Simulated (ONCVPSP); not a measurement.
# H: generating and testing an ONCV potential

Do these settings give a usable potential? It is generated, then checked for transferability, scattering, ghosts and hardness.

Program: ONCVPSP 4.0.1. Reference atom: PBE, scalar-relativistic, spherical and spin-unpolarised. All values are calculated.

## 1. Starting point

Typed settings, in words:

| Property | Result |
| --- | --- |
| element | hydrogen (H, Z = 1) |
| type | optimised norm-conserving Vanderbilt (ONCV) |
| frozen core | none |
| valence charge | 1 |
| reference configuration | 1s1 |
| partial waves | 1s: rc 1.05 bohr, ncon 3, nbas 7, qcut 5 1/bohr, 3 projectors, debl 3.3 Ha; p scattering state at 0.05 Ha: rc 0.85 bohr, ncon 4, nbas 9, qcut 10.5 1/bohr, 2 projectors, debl 1.9 Ha |
| local potential | polynomial inside 0.60 bohr (lpopt 5, dvloc0 0 Ha) |
| core correction | not asked for |

An earlier all-electron run gives the scale for the radii.

All-electron outer shells of the reference configuration (PBE, scalar-relativistic, ld1.x):

| shell | level (eV) | outermost node (bohr) | outermost maximum (bohr) |
| --- | --- | --- | --- |
| 1s | -6.49 | – | 1.03 |

## 2. Generation

H.dat

```
# ATOM AND REFERENCE CONFIGURATION
# atsym  z   nc   nv     iexc    psfile
  H 1.00    0    1        4      upf
#
#   n    l    f
    1    0    1.00
#
# PSEUDOPOTENTIAL AND OPTIMIZATION
# lmax
    1
#
#   l,   rc,      ep,       ncon, nbas, qcut
    0    1.05    0.00    3    7    5.00
    1    0.85    0.05    4    9   10.50
#
# LOCAL POTENTIAL
# lloc, lpopt,  rc(5),   dvloc0
    4    5    0.60    0.00
#
# VANDERBILT-KLEINMAN-BYLANDER PROJECTORs
# l, nproj, debl
    0    3    3.30
    1    2    1.90
#
# MODEL CORE CHARGE
# icmod, fcfact, rcfact
    0    0.00    0.00
#
# LOG DERIVATIVE ANALYSIS
# epsh1, epsh2, depsh
   -2.00    5.00    0.02
#
# OUTPUT GRID
# rlmax, drl
    6.00    0.01
#
# TEST CONFIGURATIONS
# ncnf
    1
# nvcnf
#   n    l    f
    1
    1    0    0.50
#
```

The run is started by

```sh
$ oncvpsp.x < H.dat > H.out
```

Output in H.out (without the consistency checks and plot data):

```text
ONCVPSP  (Optimized Norm-Conservinng Vanderbilt PSeudopotential)
scalar-relativistic version 4.0.1

#   n    l    f        energy (Ha)
    1    0    1.00    -2.3860194E-01

Reference configufation results
  iterations    22
  all-electron total energy (Ha)   -4.58934602D-01

Begin loop to  construct optimized pseudo wave functions
and semi-local pseudopoentials for all angular momenta

   Wellstate for l =  0  n =  3
     eigenvalue =   3.0614
     asymptotic potential =   3.5614
     half-point radius =  2.6276

   Wellstate for l =  0  n =  4
     eigenvalue =   6.3614
     asymptotic potential =   6.8614
     half-point radius =  2.4635

Calculating optimized projector #   1

 for l=   0

    Fraction of norm inside rc  0.319581
    Optimizing pswf for qcut=   5.02 a_B^-1,  ecut=  12.59 Ha
    Residual kinetic energy error=  1.43D-03 Ha

    Energy error per electron        Cutoff
         Ha          eV             Ha
         0.01000     0.27211        7.14
         0.00100     0.02721       13.86
         0.00010     0.00272      105.69
         0.00001     0.00027      173.07

Calculating optimized projector #   2

 for l=   0

    Fraction of norm inside rc  0.091999
    Optimizing pswf for qcut=   5.02 a_B^-1,  ecut=  12.59 Ha
    Residual kinetic energy error=  5.40D-03 Ha

    Energy error per electron        Cutoff
         Ha          eV             Ha
         0.01000     0.27211       10.60
         0.00100     0.02721       18.44
         0.00010     0.00272       45.12
         0.00001     0.00027      125.95

Calculating optimized projector #   3

 for l=   0

    Fraction of norm inside rc  0.072538
    Optimizing pswf for qcut=   5.02 a_B^-1,  ecut=  12.59 Ha
    Residual kinetic energy error=  2.59D-02 Ha

    Energy error per electron        Cutoff
         Ha          eV             Ha
         0.01000     0.27211       14.26
         0.00100     0.02721       23.46
         0.00010     0.00272       57.62
         0.00001     0.00027      212.34

   Wellstate for l =  1  n =  2
     eigenvalue =   0.0500
     asymptotic potential =   0.5500
     half-point radius = 16.9737

   Wellstate for l =  1  n =  3
     eigenvalue =   1.9500
     asymptotic potential =   2.4500
     half-point radius =  2.8883

Calculating optimized projector #   1

 for l=   1

    Fraction of norm inside rc  0.000838
    Optimizing pswf for qcut=  10.51 a_B^-1,  ecut=  55.18 Ha
    Residual kinetic energy error=  3.27D-09 Ha

    Energy error per electron        Cutoff
         Ha          eV             Ha
         0.01000     0.27211        0.34
         0.00100     0.02721        1.20
         0.00010     0.00272        3.69
         0.00001     0.00027        9.83

Calculating optimized projector #   2

 for l=   1

    Fraction of norm inside rc  0.048393
    Optimizing pswf for qcut=  10.51 a_B^-1,  ecut=  55.18 Ha
    Residual kinetic energy error=  3.73D-07 Ha

    Energy error per electron        Cutoff
         Ha          eV             Ha
         0.01000     0.27211        5.24
         0.00100     0.02721       10.46
         0.00010     0.00272       22.50
         0.00001     0.00027       36.66

Construct Vanderbilt / Kleinmman-Bylander projectors

B matrix Hermiticity error, ll=   0
   1   2   -6.6480E-05
   1   3    6.9620E-05
   2   3    7.0685E-05

  Orthonormal projector coefficients  1.3211E+01 -1.6772E+00 -1.0947E+00

B matrix Hermiticity error, ll=   1
   1   2    1.2108E-06

  Orthonormal projector coefficients -1.4313E+00 -1.6422E-01

Pseudoatom total energy   -0.458269

Diagnostic tests using Vanderbilt-Kleinman-Bylander pseudopotentials
  1 or more projectors used as specified by nproj input data

   l    rcore       rmatch      e in        delta e   norm test  slope test

   0   1.0519859   1.0839265  -0.2386019  -0.0000514   0.9999512   0.9972236
   0   1.0519859   1.0839265   3.0613981   0.0000307   1.0001045   1.0001045
   0   1.0519859   1.0839265   6.3613981  -0.0000044   1.0002021   1.0002021

   1   0.8532584   0.8791652   0.0500000  -0.0000372   1.0000420   1.0000420
   1   0.8532584   0.8791652   1.9500000  -0.0000282   1.0000625   1.0000625

 Testing for bound ghosts
   n   l    E NL Schr. Eq   E Basis Diag.   E Cutoff

   1   0       -0.238653       -0.164648    235.52

 Testing for highly-localized positive-energy ghosts
       l    <radius>/rc     E Basis Diag.   E Cutoff

Test configuration 0

   n   l     f        eae           eps        diff
   1   0  1.0000   -0.23860194   -0.23865338   -5.14D-05

    Total energies and differences
      AE_ref= -4.58934602D-01  AE_tst= -4.58934602D-01  dif=  0.00D+00
      PS_ref= -4.58268756D-01  PS_tst= -4.58268756D-01  dif=  1.06D-14
      PSP excitation error= -1.06D-14

Test configuration 1

   n   l     f        eae           eps        diff
   1   0  0.5000   -0.46601318   -0.46555912    4.54D-04

    Total energies and differences
      AE_ref= -4.58934602D-01  AE_tst= -2.83946893D-01  dif=  1.75D-01
      PS_ref= -4.58268756D-01  PS_tst= -2.83349478D-01  dif=  1.75D-01
      PSP excitation error=  6.84D-05
```

Run time: 2.1 s. Hardware: 1 thread, shared host.

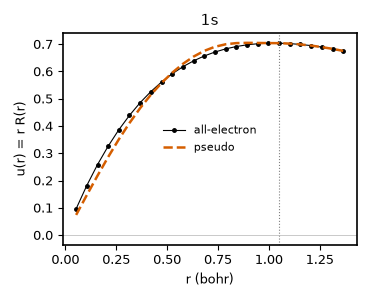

Bound waves of the atom and their pseudo partners (1s), with the matching radii dotted. The curves join 26 sampled radii.

## 3. Transferability, from the output's test configurations

Excitation and ionisation energies from 1s1, with the error of the potential.

| valence configuration | charge | ΔE all-electron (eV) | error AE − PS (meV) |
| --- | --- | --- | --- |
| 1s0.5 | +0.5 | 4.762 | +1.9 |

## 4. Scattering by logarithmic derivatives

Taken from the files of the generation run. The phase is arctan(r·R′/R) of the radial function R, unwrapped, with energies in Ha. A pole is an energy at which the radial function vanishes at the test radius. The pseudo phase is shifted by a multiple of π to meet the all-electron one at the reference energy. Levels narrower than the energy grid can be missing from the poles. The last column is the largest difference on the grid between −0.5 and +0.5 Ha.

| channel | radius (bohr) | reference (Ha) | poles AE | poles PS | window around the reference with phases within 0.05 rad (Ha) | largest difference near zero (rad) |
| --- | --- | --- | --- | --- | --- | --- |
| s | 1.06 | -0.24 | 2.20 | 2.20 | the whole range | 0.000 |
| p | 0.86 | 0.05 | none | none | the whole range | 0.000 |

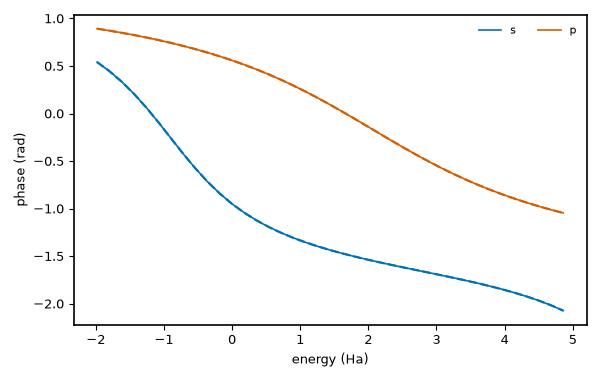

Phases by channel: all-electron solid, pseudo dashed.

## 5. Plane-wave cutoff and ghosts

Read off the output, the cutoffs (Ha) at which the residual kinetic energy of the hardest occupied pseudo-wave falls to 1 and 0.1 mHa per electron: 14 Ha and 106 Ha.

The program's own ghost test: no bound ghost flagged; no localised positive-energy state flagged.

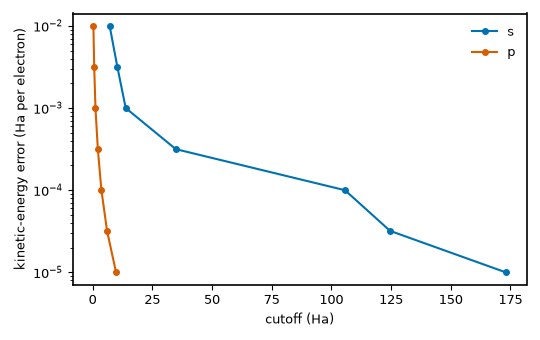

Convergence profile of the first projector's wave in each channel.

## 6. Outcome

| quantity | value |
| --- | --- |
| cutoffs for 1 and 0.1 mHa per electron, occupied waves | 14 Ha and 106 Ha |
| bound ghosts | none found |
| GHOST(+) flags | none at low energy |
| largest test error (AE − PS) | +1.9 meV, for 1s0.5 |
| largest phase difference near zero energy, channels read | 0.000 rad |

**Reading.** By total energies transferability is very good: the largest error is 1.9 meV on 4.8 eV, for 1s0.5. By its cutoff, 14 Ha for the looser tolerance, it is soft on the atom at that tolerance. The tighter tolerance needs 106 Ha, and converged work needs a cutoff nearer that. It is free of bound ghosts as far as tested. Near zero energy the phases of the channels with partial waves agree within 0.001 rad.
